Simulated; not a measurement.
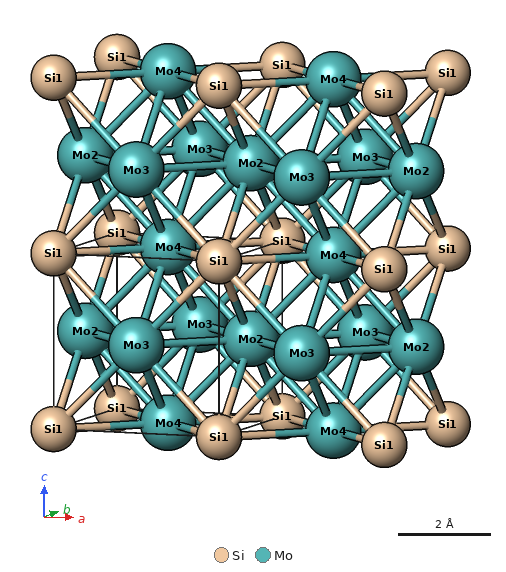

Solid SiMo$_{3}$ (built on the Cu3Au (L1_2)_221 type) (coarse preliminary run), before the relaxation. Style: ball-and-stick. Shown: the cell of the calculation, repeated 2 × 1 × 2 with one cell outlined, slightly off an axis.

Case: Cu3Au (L1_2) type (Pm-3m, No. 221).

Theory: DFT PBE, scalar-relativistic, plane waves, PAW.

The input:
```yaml
crystal:
  lattice:
    - [3.8674625842, 0.0, 0.0]
    - [0.0, 3.8674625842, 0.0]
    - [0.0, 0.0, 3.8674625842]
  atoms:
    - { symbol: Si, position: [0.0, 0.0, 0.0] }
    - { symbol: Mo, position: [0.0, 0.5, 0.5] }
    - { symbol: Mo, position: [0.5, 0.0, 0.5] }
    - { symbol: Mo, position: [0.5, 0.5, 0.0] }
basis:
  ecutwfc: 420
kpoints:
  mp_grid: { grid: [4, 4, 4] }
hamiltonian:
  xc: pbe
scf:
  occupations: { method: gaussian, width: 0.1 }
  lower_state_search: "off"
output:
  forces: true
  stress: true
  eigenvalues: true
relax:
  adjacent_minimum: "off"
  f_tol: 0.04
  max_steps: 70
  cell: { stress_tol: 0.4 }
```

Command:
```bash
dft run input.yaml --threads 1 --pin off --max-ram 2560MiB --backend cpu --events-out ev --progress --plain --runs-dir out
```

Where does the relaxation end?

Answer. The energy falls by 13.9 meV per atom in 2 accepted moves (4 points after the start). All forces vanish by symmetry, so only the cell relaxes. Pressure: 8.89 GPa at the start and −0.03 GPa at the end. The line search rejected the trial step at point 1 of the run. At 1 point the geometry stayed and the basis and grid were re-selected for the new cell (energy shift of 0.1 meV per atom at most each time). The atoms keep their places relative to the cell (all moves are under 0.005 Å). Cell: a = b = c 3.867 → 3.913 Å (+1.2 %). Volume +3.6 %. Near-neighbour distances that change, for instance: Si1–Mo2 2.735 → 2.767 Å, Mo2–Mo3 2.735 → 2.767 Å. The space group stays Pm-3m (No. 221).

Final geometry:

```
CELL_PARAMETERS angstrom
3.91315 0.00000 0.00000
0.00000 3.91315 0.00000
0.00000 0.00000 3.91315
ATOMIC_POSITIONS crystal
Si 0.00000 0.00000 0.00000
Mo 0.00000 0.50000 0.50000
Mo 0.50000 0.00000 0.50000
Mo 0.50000 0.50000 0.00000
```

The end point in the same view:

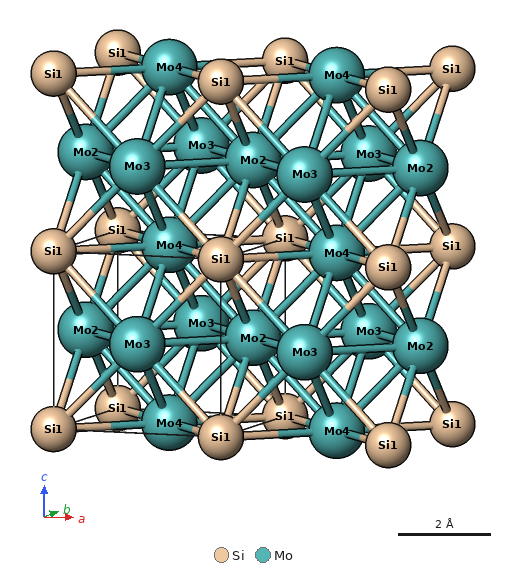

Limits of the set-up: the k-point mesh is coarse for a cell with partly filled bands.

Cost: the PBE cell relaxation behind this (4 atoms in its input) took 4.2 s of wall time on one thread of Intel Xeon 6975P-C (Granite Rapids), with a peak memory of 0.33 GiB. The host was shared, and the program was a development build.
